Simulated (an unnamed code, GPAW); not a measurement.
**Ballistic transport through a Ag chain with one P atom in line, from relaxation to T(E)**

How well does a Ag chain with one P atom in line conduct once its atoms have relaxed, and how much do cheaper levels lose?

Main program and level: GPAW 26.7.0 and the unnamed code; unnamed-code plane waves; relaxation of the junction with the lead ends held, in the first sound run; inputs show where later runs differ.

## Step 1: Starting point

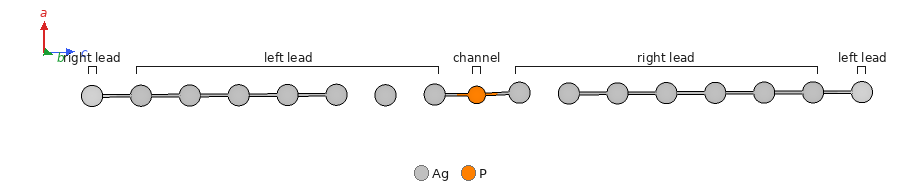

The starting structure, seen from the side, with the c axis across the page (silver light grey, phosphorus orange). Some periodic images of atoms are drawn too.

The cell holds 15 atoms: 14 Ag and 1 P. Cell: a = 9.000 Å, b = 9.000 Å, c = 39.233 Å, α = 90.0°, β = 90.0°, γ = 90.0°. Regions: left lead, 7 atoms (7 Ag); channel, 1 atom (1 P); right lead, 7 atoms (7 Ag). Vacuum lies along a and b. The structure is stacked along c, and the current runs across the ab planes.

As a file:

```cif
data_structure
_symmetry_space_group_name_H-M 'P 1'
_symmetry_Int_Tables_number 1
_cell_length_a 9.0000
_cell_length_b 9.0000
_cell_length_c 39.2332
_cell_angle_alpha 90.000
_cell_angle_beta 90.000
_cell_angle_gamma 90.000
_cell_volume 3177.89
loop_
_atom_site_label
_atom_site_type_symbol
_atom_site_fract_x
_atom_site_fract_y
_atom_site_fract_z
_atom_site_occupancy
Ag1 Ag 0.50000 0.50000 0.03390 1
Ag2 Ag 0.50000 0.50000 0.10170 1
Ag3 Ag 0.50000 0.50000 0.16950 1
Ag4 Ag 0.50000 0.50000 0.23730 1
Ag5 Ag 0.50000 0.50000 0.30510 1
Ag6 Ag 0.49523 0.49688 0.37320 1
Ag7 Ag 0.49825 0.50175 0.44132 1
P8 P 0.49519 0.50339 0.49954 1
Ag9 Ag 0.50698 0.50243 0.55889 1
Ag10 Ag 0.50067 0.50072 0.62735 1
Ag11 Ag 0.50000 0.50000 0.69490 1
Ag12 Ag 0.50000 0.50000 0.76270 1
Ag13 Ag 0.50000 0.50000 0.83050 1
Ag14 Ag 0.50000 0.50000 0.89830 1
Ag15 Ag 0.50000 0.50000 0.96610 1
```

## Step 2: Relaxation

Transmission follows bond lengths closely, so the atoms between the held lead ends are relaxed first, from a slightly shaken start that lets symmetry break.

Input file input.yaml:

```yaml
crystal:
  lattice:
    - [9.0, 0.0, 0.0]
    - [0.0, 9.0, 0.0]
    - [0.0, 0.0, 39.2332]
  atoms:
    - { symbol: Ag, position: [0.5, 0.5, 0.0338998603] }
    - { symbol: Ag, position: [0.5, 0.5, 0.101699581] }
    - { symbol: Ag, position: [0.5, 0.5, 0.1694993016] }
    - { symbol: Ag, position: [0.5, 0.5, 0.2372990223] }
    - { symbol: Ag, position: [0.5, 0.5, 0.3050987429] }
    - { symbol: Ag, position: [0.4952304233, 0.4968781743, 0.3731996919] }
    - { symbol: Ag, position: [0.4982530446, 0.501752054, 0.4413155111] }
    - { symbol: P, position: [0.4951882287, 0.5033902126, 0.4995445322] }
    - { symbol: Ag, position: [0.5069802833, 0.5024289631, 0.558889673] }
    - { symbol: Ag, position: [0.500671626, 0.5007165931, 0.6273535053] }
    - { symbol: Ag, position: [0.5, 0.5, 0.6949012571] }
    - { symbol: Ag, position: [0.5, 0.5, 0.7627009777] }
    - { symbol: Ag, position: [0.5, 0.5, 0.8305006984] }
    - { symbol: Ag, position: [0.5, 0.5, 0.898300419] }
    - { symbol: Ag, position: [0.5, 0.5, 0.9661001397] }
kpoints:
  mp_grid: { grid: [1, 1, 2] }
hamiltonian:
  xc: pbe
scf:
  occupations: { method: fermi_dirac, width: 0.1 }
relax:
  f_tol: 0.03
  max_steps: 80
  constraints: [{ sites: [0, 1, 2, 3, 4, 10, 11, 12, 13, 14] }]
```

Command:

```
$ dft run input.yaml --threads 4 --pin off --max-ram 8192MiB --backend cpu --events-out ev --progress --plain --runs-dir out
```

Numbers of over 12 decimals in the logs are rounded to 6 here.

The program printed:

```text
Engine: dft, x86_64-unknown-linux-gnu
Pseudopotentials: kind: paw
Pseudopotential: Ag, paw, valence charge 19, recommended cutoff 420 eV (normal), Ag.paw
Pseudopotential: P, paw, valence charge 5, recommended cutoff 420 eV (normal), P.paw
Functional definition: PBE
  parameter kappa = 0.804
  parameter beta = 0.066725
  exchange = pbe_x(kappa = kappa, mu = beta*pi^2/3)
  correlation = pbe_c(beta = beta)
Crystal: 15 atoms, lattice volume = 3177.889 Å³
Basis set: ecut = 420 eV, 61999 PW (Γ), exchange–correlation on 128×128×540 points (8 copies of the dense FFT grid, shifted against one another)
Bands: 163, of which v1, the nominal top of the filled ones, is band 136 counted from 1 (135 counted from 0)
Symmetry: 1 space group operations
Space group: P1 (ITA 1), of the structure as read, at distance tolerance 1.5e-4 Å
k-points: 2
Non-local potential: Ag, projectors of the file, l = 0: 3, l = 1: 2, l = 2: 2, l = 3: 1
Non-local potential: P, projectors of the file, l = 0: 2, l = 1: 2, l = 2: 2
PAW form: soft (Blöchl's): semilocal exchange-correlation on the pseudo side does not see the compensation charge
PAW one-centre angular grid: Ag, 590 points (default); XC on 64 Gauss nodes
PAW one-centre angular grid: P, 110 points (default); XC on 64 Gauss nodes
Initial density: superposition of atomic densities (neutral atoms: chi_scale 0, normalization atom), corrected by the library's trained network
Initial wavefunctions: pseudopotential atomic-orbital guess
Functional: x = pbe(κ = 0.804, μ = 0.219515), c = pbe(β = 0.066725)
SCF iter   1: F=—  HF=-107002.387706 eV  |F-HF|=—  |Δ(HF+E_count)|=         —  Δρ=2.69e-3  dr2=3.69e0  ethr=1.77e-3  ⟨swp⟩=9.0  Hψ=1375  notcnv=0  defer=8
preconditioner: auto → LDOS  [metal: Δε(μ)=0.098 eV  Ē_g=6.299 eV  σ=0.100 eV  W_gap=0.24  n_scr=330 (ndim 8)  ℏωp=8.3 eV  f_vac=0.784  D(μ)=14.84/eV (n_scr^D=38)  β→1.0]
SCF iter   2: F=—  HF=-107002.317041 eV  |F-HF|=—  |Δ(HF+E_count)|=   7.07e-2  Δρ=1.24e-3  dr2=7.61e-2  ethr=1.36e-3  ⟨swp⟩=2.0  Hψ=388  notcnv=0  defer=27
SCF iter   3: F=—  HF=-107002.325851 eV  |F-HF|=—  |Δ(HF+E_count)|=   8.81e-3  Δρ=1.45e-3  dr2=7.06e-2  ethr=2.81e-5  ⟨swp⟩=3.0  Hψ=592  notcnv=0  defer=27
SCF iter   4: F=—  HF=-107002.306937 eV  |F-HF|=—  |Δ(HF+E_count)|=   1.89e-2  Δρ=2.41e-4  dr2=3.47e-3  ethr=2.60e-5  ⟨swp⟩=2.5  Hψ=472  notcnv=0  defer=27
SCF iter   5: F=—  HF=-107002.307609 eV  |F-HF|=—  |Δ(HF+E_count)|=   6.72e-4  Δρ=1.71e-4  dr2=2.54e-3  ethr=1.28e-6  ⟨swp⟩=2.0  Hψ=484  notcnv=0  defer=27
SCF iter   6: F=—  HF=-107002.307494 eV  |F-HF|=—  |Δ(HF+E_count)|=   1.14e-4  Δρ=1.12e-4  dr2=1.02e-3  ethr=9.38e-7  ⟨swp⟩=2.0  Hψ=535  notcnv=0  defer=27
SCF iter   7: F=—  HF=-107002.307420 eV  |F-HF|=—  |Δ(HF+E_count)|=   7.42e-5  Δρ=5.87e-5  dr2=1.94e-4  ethr=3.76e-7  ⟨swp⟩=2.0  Hψ=460  notcnv=0  defer=27
SCF iter   8: F=—  HF=-107002.307394 eV  |F-HF|=—  |Δ(HF+E_count)|=   2.64e-5  Δρ=2.11e-5  dr2=2.81e-5  ethr=7.16e-8  ⟨swp⟩=2.0  Hψ=460  notcnv=0  defer=27
SCF iter   9: F=-107002.307392 eV  HF=-107002.307395 eV  |F-HF|=2.73e-6  |Δ(HF+E_count)|=   1.06e-6  Δρ=9.30e-6  dr2=5.29e-6  ethr=8.30e-9  ⟨swp⟩=5.0  Hψ=1047  notcnv=0
SCF 1 converged in 9 iterations: F = -107002.307392 eV  dr2 = 5.29e-6
  greatest PAW one-centre occupation: 1.000 electrons in one spin orbital (limit 2), on the Ag atom at site 6 (counted from 0), in its partial waves of l = 0
relax step   1: F+E_penalty+E_count = -107002.30739226 eV  Δ(F+E_penalty+E_count) = +0.000e0 eV  max|allowed force component| = 3.522e-1 eV/Å  Δτ_max = 0.0000 Å  (9 SCF iters, dr2 threshold 2.25e-5 eV, accepted)
Initial density: handed on by an earlier stage of this run
Initial wavefunctions: those handed on with the density
iter 1 solved again at ethr=3.87e-7 eV; its pass at ethr=3.10e-3 eV (dr2=1.05e-3 eV) is discarded
SCF iter   1: F=—  HF=-107002.312687 eV  |F-HF|=—  |Δ(HF+E_count)|=         —  Δρ=1.79e-4  dr2=1.24e-3  ethr=3.87e-7  ⟨swp⟩=3.0  Hψ=1116  notcnv=0  defer=27
preconditioner: auto → LDOS  [metal: Δε(μ)=0.113 eV  Ē_g=6.274 eV  σ=0.100 eV  W_gap=0.26  n_scr=330 (ndim 8)  ℏωp=8.3 eV  f_vac=0.786  D(μ)=15.67/eV (n_scr^D=38)  β→1.0]
SCF iter   2: F=—  HF=-107002.312687 eV  |F-HF|=—  |Δ(HF+E_count)|=   4.67e-7  Δρ=1.39e-4  dr2=9.97e-4  ethr=3.87e-7  ⟨swp⟩=2.0  Hψ=573  notcnv=0  defer=27
SCF iter   3: F=—  HF=-107002.312530 eV  |F-HF|=—  |Δ(HF+E_count)|=   1.56e-4  Δρ=4.55e-5  dr2=1.48e-4  ethr=3.68e-7  ⟨swp⟩=2.0  Hψ=571  notcnv=0  defer=27
SCF iter   4: F=—  HF=-107002.312522 eV  |F-HF|=—  |Δ(HF+E_count)|=   7.91e-6  Δρ=2.81e-5  dr2=6.42e-5  ethr=5.44e-8  ⟨swp⟩=2.0  Hψ=458  notcnv=0  defer=27
SCF iter   5: F=—  HF=-107002.312521 eV  |F-HF|=—  |Δ(HF+E_count)|=   1.08e-6  Δρ=1.68e-5  dr2=2.72e-5  ethr=2.37e-8  ⟨swp⟩=2.0  Hψ=457  notcnv=0  defer=27
SCF iter   6: F=—  HF=-107002.312523 eV  |F-HF|=—  |Δ(HF+E_count)|=   1.61e-6  Δρ=1.24e-5  dr2=9.87e-6  ethr=1.00e-8  ⟨swp⟩=2.0  Hψ=516  notcnv=0  defer=27
SCF iter   7: F=-107002.312521 eV  HF=-107002.312521 eV  |F-HF|=4.36e-7  |Δ(HF+E_count)|=   1.64e-6  Δρ=3.50e-6  dr2=9.04e-7  ethr=2.86e-9  ⟨swp⟩=4.0  Hψ=1039  notcnv=0
SCF 2 converged in 7 iterations: F = -107002.312521 eV  dr2 = 9.04e-7
relax step   2: F+E_penalty+E_count = -107002.31252090 eV  Δ(F+E_penalty+E_count) = -5.129e-3 eV  max|allowed force component| = 1.443e-1 eV/Å  Δτ_max = 0.0177 Å  (7 SCF iters, dr2 threshold 7.75e-6 eV, accepted)
SCF iter   1: F=—  HF=-107002.355635 eV  |F-HF|=—  |Δ(HF+E_count)|=         —  Δρ=1.26e-3  dr2=6.36e-2  ethr=4.46e-4  ⟨swp⟩=4.5  Hψ=721  notcnv=0  defer=26
preconditioner: auto → LDOS  [metal: Δε(μ)=0.014 eV  Ē_g=6.217 eV  σ=0.100 eV  W_gap=0.04  n_scr=330 (ndim 8)  ℏωp=8.3 eV  f_vac=0.786  D(μ)=15.41/eV (n_scr^D=38)  β→1.0]
SCF iter   2: F=—  HF=-107002.349817 eV  |F-HF|=—  |Δ(HF+E_count)|=   5.82e-3  Δρ=1.09e-3  dr2=5.14e-2  ethr=2.35e-5  ⟨swp⟩=3.0  Hψ=782  notcnv=0  defer=26
SCF iter   3: F=—  HF=-107002.336774 eV  |F-HF|=—  |Δ(HF+E_count)|=   1.30e-2  Δρ=1.94e-4  dr2=3.25e-3  ethr=1.90e-5  ⟨swp⟩=2.0  Hψ=538  notcnv=0  defer=26
SCF iter   4: F=—  HF=-107002.336891 eV  |F-HF|=—  |Δ(HF+E_count)|=   1.17e-4  Δρ=1.59e-4  dr2=1.21e-3  ethr=1.20e-6  ⟨swp⟩=2.0  Hψ=463  notcnv=0  defer=26
SCF iter   5: F=—  HF=-107002.337387 eV  |F-HF|=—  |Δ(HF+E_count)|=   4.96e-4  Δρ=5.71e-5  dr2=2.41e-4  ethr=4.48e-7  ⟨swp⟩=2.0  Hψ=478  notcnv=0  defer=26
SCF iter   6: F=—  HF=-107002.337396 eV  |F-HF|=—  |Δ(HF+E_count)|=   8.41e-6  Δρ=3.34e-5  dr2=1.12e-4  ethr=8.89e-8  ⟨swp⟩=2.0  Hψ=459  notcnv=0  defer=26
SCF iter   7: F=—  HF=-107002.337408 eV  |F-HF|=—  |Δ(HF+E_count)|=   1.25e-5  Δρ=2.61e-5  dr2=3.85e-5  ethr=4.12e-8  ⟨swp⟩=2.0  Hψ=460  notcnv=0  defer=26
SCF iter   8: F=—  HF=-107002.337403 eV  |F-HF|=—  |Δ(HF+E_count)|=   5.05e-6  Δρ=8.31e-6  dr2=4.61e-6  ethr=1.42e-8  ⟨swp⟩=2.0  Hψ=579  notcnv=0  defer=26
SCF iter   9: F=-107002.337403 eV  HF=-107002.337404 eV  |F-HF|=3.26e-7  |Δ(HF+E_count)|=   7.35e-7  Δρ=4.37e-6  dr2=1.28e-6  ethr=4.80e-10  ⟨swp⟩=5.0  Hψ=1060  notcnv=0
SCF 3 converged in 9 iterations: F = -107002.337403 eV  dr2 = 1.28e-6
  greatest PAW one-centre occupation: 1.000 electrons in one spin orbital (limit 2), on the Ag atom at site 8 (counted from 0), in its partial waves of l = 0
relax step   3: F+E_penalty+E_count = -107002.33740342 eV  Δ(F+E_penalty+E_count) = -2.488e-2 eV  max|allowed force component| = 3.776e-1 eV/Å  Δτ_max = 0.2000 Å  (9 SCF iters, dr2 threshold 1.30e-6 eV, accepted)
[... from here on, the SCF cycles and remarks between the steps are left out ...]
relax step   4: F+E_penalty+E_count = -107002.38176656 eV  Δ(F+E_penalty+E_count) = -4.436e-2 eV  max|allowed force component| = 2.916e-1 eV/Å  Δτ_max = 0.2000 Å  (8 SCF iters, dr2 threshold 2.39e-5 eV, accepted)
relax step   5: F+E_penalty+E_count = -107002.40923331 eV  Δ(F+E_penalty+E_count) = -2.747e-2 eV  max|allowed force component| = 1.885e-1 eV/Å  Δτ_max = 0.1199 Å  (6 SCF iters, dr2 threshold 5.07e-5 eV, accepted)
relax step   6: F+E_penalty+E_count = -107002.44360056 eV  Δ(F+E_penalty+E_count) = -3.437e-2 eV  max|allowed force component| = 1.599e-1 eV/Å  Δτ_max = 0.1984 Å  (8 SCF iters, dr2 threshold 1.49e-5 eV, accepted)
relax step   7: F+E_penalty+E_count = -107002.47149747 eV  Δ(F+E_penalty+E_count) = -2.790e-2 eV  max|allowed force component| = 1.451e-1 eV/Å  Δτ_max = 0.1998 Å  (8 SCF iters, dr2 threshold 1.07e-5 eV, accepted)
relax step   8: F+E_penalty+E_count = -107002.49590227 eV  Δ(F+E_penalty+E_count) = -2.440e-2 eV  max|allowed force component| = 1.851e-1 eV/Å  Δτ_max = 0.1931 Å  (8 SCF iters, dr2 threshold 1.52e-5 eV, accepted)
relax step   9: F+E_penalty+E_count = -107002.52477246 eV  Δ(F+E_penalty+E_count) = -2.887e-2 eV  max|allowed force component| = 2.672e-1 eV/Å  Δτ_max = 0.1955 Å  (7 SCF iters, dr2 threshold 2.82e-5 eV, accepted)
relax step  10: F+E_penalty+E_count = -107002.55451725 eV  Δ(F+E_penalty+E_count) = -2.974e-2 eV  max|allowed force component| = 1.565e-1 eV/Å  Δτ_max = 0.1960 Å  (7 SCF iters, dr2 threshold 7.14e-5 eV, accepted)
relax step  11: F+E_penalty+E_count = -107002.56879108 eV  Δ(F+E_penalty+E_count) = -1.427e-2 eV  max|allowed force component| = 2.271e-2 eV/Å  Δτ_max = 0.1940 Å  (7 SCF iters, dr2 threshold 8.41e-6 eV, accepted)
relax step  12: F+E_penalty+E_count = -107002.56879495 eV  Δ(F+E_penalty+E_count) = -3.870e-6 eV  max|allowed force component| = 2.257e-2 eV/Å  Δτ_max = 0.0000 Å  (5 SCF iters, accepted)
relax step  13: F+E_penalty+E_count = -107002.57037992 eV  Δ(F+E_penalty+E_count) = -1.585e-3 eV  max|allowed force component| = 2.825e-2 eV/Å  Δτ_max = 0.1560 Å  (10 SCF iters, accepted)
SCF iter   1: F=—  HF=-107002.570999 eV  |F-HF|=—  |Δ(HF+E_count)|=         —  Δρ=2.51e-4  dr2=2.20e-3  ethr=3.48e-6  ⟨swp⟩=3.0  Hψ=853  notcnv=0  defer=23
preconditioner: auto → LDOS  [metal: Δε(μ)=0.160 eV  Ē_g=6.067 eV  σ=0.100 eV  W_gap=0.36  n_scr=330 (ndim 8)  ℏωp=8.3 eV  f_vac=0.784  D(μ)=11.28/eV (n_scr^D=30)  β→1.0]
SCF iter   2: F=—  HF=-107002.570881 eV  |F-HF|=—  |Δ(HF+E_count)|=   1.18e-4  Δρ=2.05e-4  dr2=2.11e-3  ethr=8.12e-7  ⟨swp⟩=3.0  Hψ=792  notcnv=0  defer=23
SCF iter   3: F=—  HF=-107002.570375 eV  |F-HF|=—  |Δ(HF+E_count)|=   5.06e-4  Δρ=3.18e-5  dr2=9.12e-5  ethr=7.79e-7  ⟨swp⟩=2.0  Hψ=548  notcnv=0  defer=23
SCF iter   4: F=—  HF=-107002.571042 eV  |F-HF|=—  |Δ(HF+E_count)|=   6.67e-4  Δρ=1.63e-5  dr2=1.22e-5  ethr=3.36e-8  ⟨swp⟩=2.5  Hψ=469  notcnv=0  defer=23
SCF iter   5: F=—  HF=-107002.571041 eV  |F-HF|=—  |Δ(HF+E_count)|=   4.11e-7  Δρ=1.04e-5  dr2=3.99e-6  ethr=4.51e-9  ⟨swp⟩=2.0  Hψ=552  notcnv=0  defer=23
SCF iter   6: F=—  HF=-107002.571041 eV  |F-HF|=—  |Δ(HF+E_count)|=   6.31e-7  Δρ=2.81e-6  dr2=7.41e-7  ethr=1.47e-9  ⟨swp⟩=2.0  Hψ=547  notcnv=0  defer=23
SCF iter   7: F=—  HF=-107002.571041 eV  |F-HF|=—  |Δ(HF+E_count)|=   9.05e-9  Δρ=1.26e-6  dr2=1.02e-7  ethr=2.73e-10  ⟨swp⟩=2.0  Hψ=428  notcnv=0  defer=23
SCF iter   8: F=-107002.571041 eV  HF=-107002.571041 eV  |F-HF|=2.91e-10  |Δ(HF+E_count)|=   1.08e-8  Δρ=6.99e-7  dr2=2.84e-8  ethr=3.69e-11  ⟨swp⟩=4.0  Hψ=1014  notcnv=0
SCF 14 converged in 8 iterations: F = -107002.571041 eV  dr2 = 2.84e-8
relax step  14: F+E_penalty+E_count = -107002.57104078 eV  Δ(F+E_penalty+E_count) = -6.609e-4 eV  max|allowed force component| = 8.740e-3 eV/Å  Δτ_max = 0.0328 Å  (8 SCF iters, accepted)
SCF converged after 8 iterations
Free energy (F): -107002.571041 eV
Harris-Foulkes:  -107002.571041 eV  (|F-HF|=2.91e-10)
Internal energy: -107002.220848 eV  (E = F + TS)
E sigma→0 (E₀):  -107002.395945 eV
Entropy (-TS):   -0.350192 eV (-23.346 meV/atom)
Fermi energy:    -3.330440 eV
--- Per-component energies (eV) ---
  E_band       = -8407.319528
  E_kinetic    = 7460.831255
  E_local      = -95565.243981  (includes V_loc(G=0)·N_el)
  E_nonlocal   = 1177.996179
  E_hartree    = 43823.963427
  E_xc         = -2616.948994
  E_vxc        = -3301.559860  (∫ρ·V_xc dr)
  E_paw        = -55230.257124  (= ΣΔE_a)
  E_vpaw       = -5827.265741  (= ΣTr[D̂ρ^β])
  E_aug_tail   = 0.004411  (compensation charges beyond the density's cutoff)
  E_ewald      = -6052.566022
  E_smearing   = -0.350192  (= −TS)
  E_closure    = 0.000000  (closes the sum)
  Σ components = -107002.571041   (vs F -107002.571041, Δ=0.00e0)
--- Forces (eV/Å), atoms counted from 1 ---
  atom   1  Ag    -0.00001866     0.00002487     0.02021393
  atom   2  Ag     0.00011495    -0.00016465    -0.02439258
  atom   3  Ag     0.00040172    -0.00053021     0.03390031
  atom   4  Ag    -0.00445904     0.00641678    -0.03896361
  atom   5  Ag     0.00479666    -0.00835232     0.48590507
  atom   6  Ag    -0.00215960     0.00110471     0.00586707
  atom   7  Ag     0.00266694    -0.00094488    -0.00873956
  atom   8  P     -0.00325877     0.00491527    -0.00143001
  atom   9  Ag     0.00340795    -0.00124020     0.00125077
  atom  10  Ag    -0.00214156     0.00159076     0.00010785
  atom  11  Ag     0.00485767    -0.00882935    -0.48305746
  atom  12  Ag    -0.00473527     0.00670972     0.03906580
  atom  13  Ag     0.00043547    -0.00055502    -0.03394215
  atom  14  Ag     0.00012254    -0.00017246     0.02442013
  atom  15  Ag    -0.00001962     0.00002543    -0.02022297
  max |Σ_I F_I| component: 1.74e-5 eV/Å
--- Relaxed structure (14 steps of the walk, 14 accepted, 0 SCFs on fresh bases) ---
  F+E_penalty+E_count = -107002.57104078 eV   max|allowed force component| = 8.740e-3 eV/Å
  atoms:
    - { symbol: Ag, position: [0.5, 0.5, 0.033900] }
    - { symbol: Ag, position: [0.5, 0.5, 0.101700] }
    - { symbol: Ag, position: [0.5, 0.5, 0.1694993016] }
    - { symbol: Ag, position: [0.5, 0.5, 0.237299] }
    - { symbol: Ag, position: [0.5, 0.5, 0.3050987429] }
    - { symbol: Ag, position: [0.488007, 0.517130, 0.376056] }
    - { symbol: Ag, position: [0.508733, 0.483374, 0.450240] }
    - { symbol: P, position: [0.426151, 0.603072, 0.500278] }
    - { symbol: Ag, position: [0.508814, 0.482657, 0.550209] }
    - { symbol: Ag, position: [0.487372, 0.517781, 0.623988] }
    - { symbol: Ag, position: [0.5, 0.5, 0.6949012571] }
    - { symbol: Ag, position: [0.5, 0.5, 0.7627009777] }
    - { symbol: Ag, position: [0.5, 0.5, 0.8305006984] }
    - { symbol: Ag, position: [0.5, 0.5, 0.898300] }
    - { symbol: Ag, position: [0.5, 0.5, 0.966100] }
```

Run time: 3.7 min. Hardware: 4 threads of Intel Xeon Platinum 8259CL at 2.50GHz (Skylake/Cascade Lake), shared host; peak memory 4.5 GiB; 13 min of CPU time.

The steps of the relaxation:

| step | energy less that of the first step (eV) | largest force component (eV/Å) |
| --- | --- | --- |
| 1 | 0.0000 | 0.3522 |
| 2 | -0.0051 | 0.1443 |
| 3 | -0.0300 | 0.3776 |
| 4 | -0.0744 | 0.2916 |
| 5 | -0.1018 | 0.1885 |
| 6 | -0.1362 | 0.1599 |
| 7 | -0.1641 | 0.1451 |
| 8 | -0.1885 | 0.1851 |
| 9 | -0.2174 | 0.2672 |
| 10 | -0.2471 | 0.1565 |
| 11 | -0.2614 | 0.0227 |
| 12 | -0.2614 | 0.0226 |
| 13 | -0.2630 | 0.0283 |
| 14 | -0.2636 | 0.0087 |

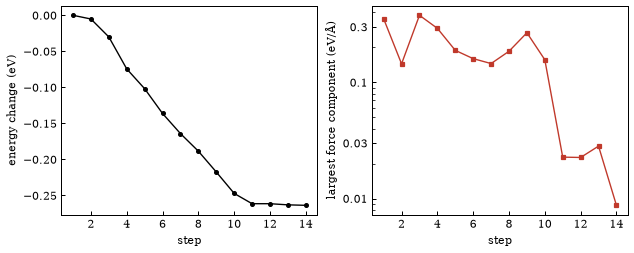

Energy and largest force along the relaxation.

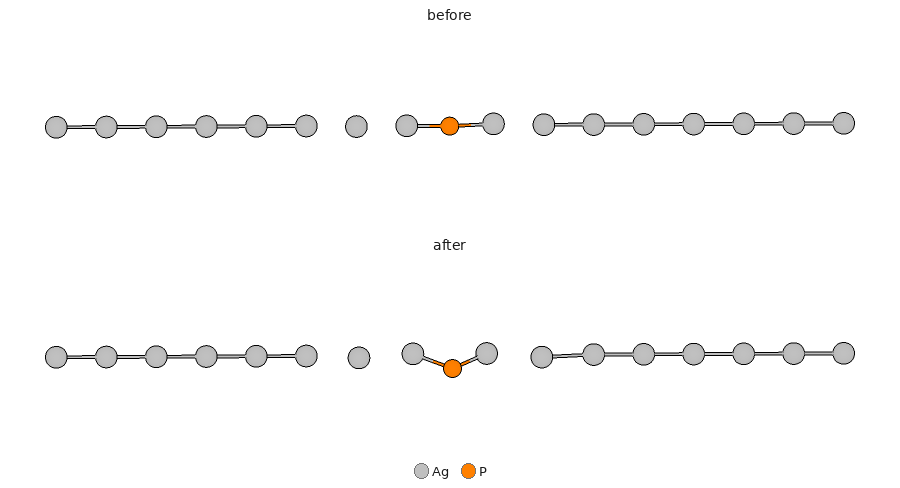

Before and after, at one scale.

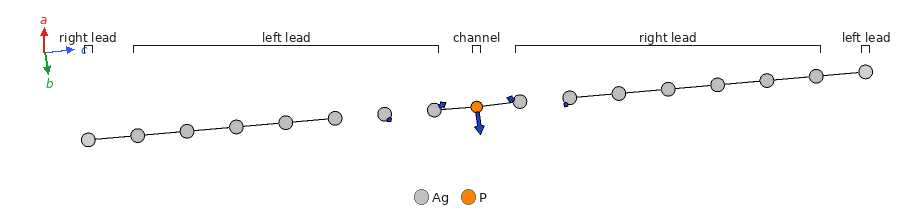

Displacements in the relaxation, exaggerated; the longest in the cell stands for 1.09 Å. Some periodic images of atoms are drawn too.

The atoms that moved most (Å):

| atom | dx | dy | dz | length |
| --- | --- | --- | --- | --- |
| P8 | -0.621 | 0.897 | 0.029 | 1.092 |
| Ag7 | 0.094 | -0.165 | 0.350 | 0.399 |
| Ag9 | 0.017 | -0.178 | -0.341 | 0.385 |
| Ag10 | -0.120 | 0.154 | -0.132 | 0.235 |
| Ag6 | -0.065 | 0.182 | 0.112 | 0.224 |

Numbers from this step:

```
free energy         : -107002.5710 eV
smearing term TS    : 0.3502 eV
symmetry operations : 1
```

The relaxation lowered the energy of the cell by 0.264 eV.

(Continued in part 2 of 4.)

[Logs are printed without paths, hosts, clocks, repeated set-up lines and the standing remarks that a program may print on its own settings, such as how far it seeks lower states.]

[Hosts, paths, dates, database ids (printed as entryN), source tags and the programs' standing remarks are cut or masked in the printed files.]
